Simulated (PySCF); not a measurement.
## Electronic structure of C₅H₁₃NOSi₂ in real space

The calculation's input:

```
{"job": {"kind": "nmr", "xc": "PBE0", "basis": "pcSseg-1"}, "charge": 0, "multiplicity": 1}
C      2.822053    -1.893434    -0.089937
Si     1.701661    -0.577590     0.718305
Si     2.330512     1.625178     0.378332
C     -0.032956    -0.699858    -0.095793
O     -0.600253     0.580561     0.144715
C     -1.788796     0.857421    -0.542713
C     -3.014984     0.147061     0.066928
C     -4.215680     0.537117    -0.619912
N     -5.160473     0.853263    -1.180408
H      2.947271    -1.712448    -1.154292
H      3.810211    -1.879316     0.358880
H      2.425139    -2.898569     0.025611
H      1.518069    -0.988183     2.125522
H      3.778873     1.795291     0.559658
H      1.684409     2.560403     1.299040
H      2.042877     2.086701    -0.984250
H     -0.660094    -1.490367     0.331845
H      0.025052    -0.881033    -1.177373
H     -1.925843     1.940668    -0.474375
H     -1.695596     0.578557    -1.603622
H     -3.098942     0.416065     1.123398
H     -2.902921    -0.938103    -0.011979
```

Run with:

```sh
OMP_NUM_THREADS=1 python probes_run.py task.json out
```

Geometry: GFN2-xTB.

Level of theory: PBE0/pcSseg-1, SCF density, gas phase, non-relativistic (PySCF 2.14.0).

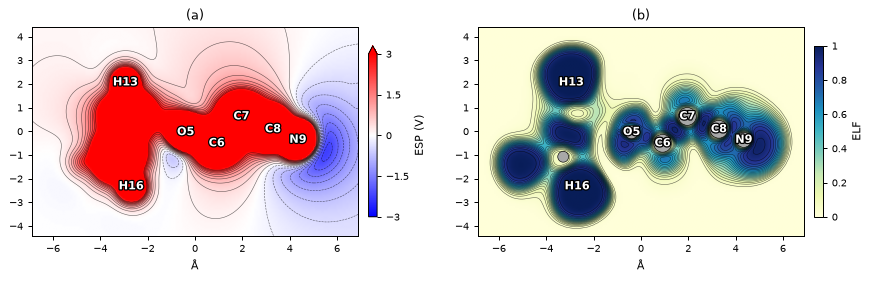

Figure 1. (a) electrostatic potential; (b) ELF on the plane of atoms C6, C7 and C8. Grey discs cover the atomic cores in the ELF map.

**Describe what can be read from this map.**

The plane passes through O, C, N and H nuclei.
C–N (1.14 Å): the ELF peaks at about 0.85 between the atoms (a multiple bond).
C–O (1.40 Å): the ELF peaks at about 0.90 between the atoms (a shared but strongly polarised pair).
C–C (1.44 Å): the ELF peaks at about 0.95 between the atoms (localised, covalent bonding).
C–C (1.54 Å): the ELF peaks at about 0.95 between the atoms: a covalent bond.
The ELF also peaks beside N9 and O5, away from the bonds: lone-pair regions.
In this plane, outside the dense part of the molecule, the potential is most negative (−2.3 V) near N9.

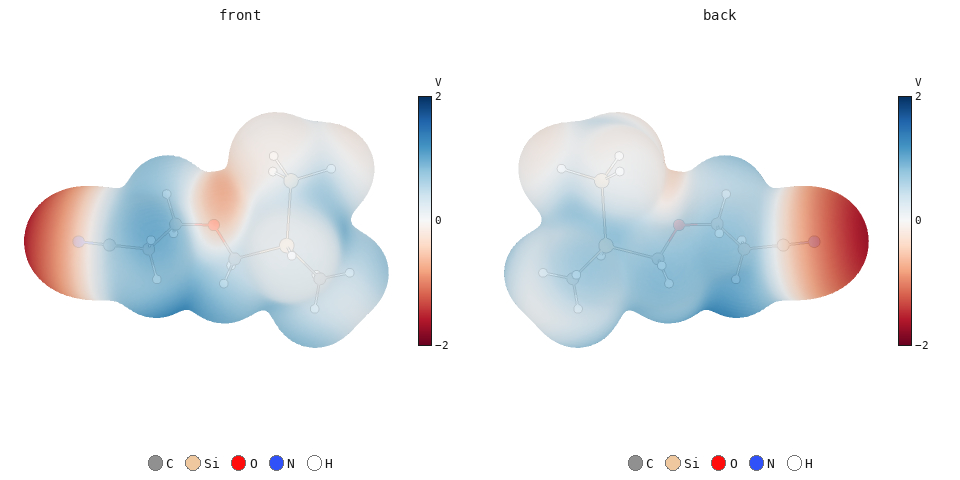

Figure 2. The molecular electrostatic potential painted on the density surface at 0.001 e/bohr³, seen from the front and from behind; red is negative and blue positive.

**Where is the surface potential most negative and most positive?**

The most negative region (about −1.6 V) lies over N9, the most positive (about +1.2 V) over H17 and H22. N9 is a likely acceptor of a hydrogen bond.

**What dipole moment does the calculation give?**

Its dipole moment is 3.90 D.

Time and hardware: the PBE0/pcSseg-1 NMR shielding run behind this (22 atoms in its input) took 2 min on one thread of Arm Neoverse N1, with a peak memory of 1.1 GiB. The host was shared, so the time is rough.
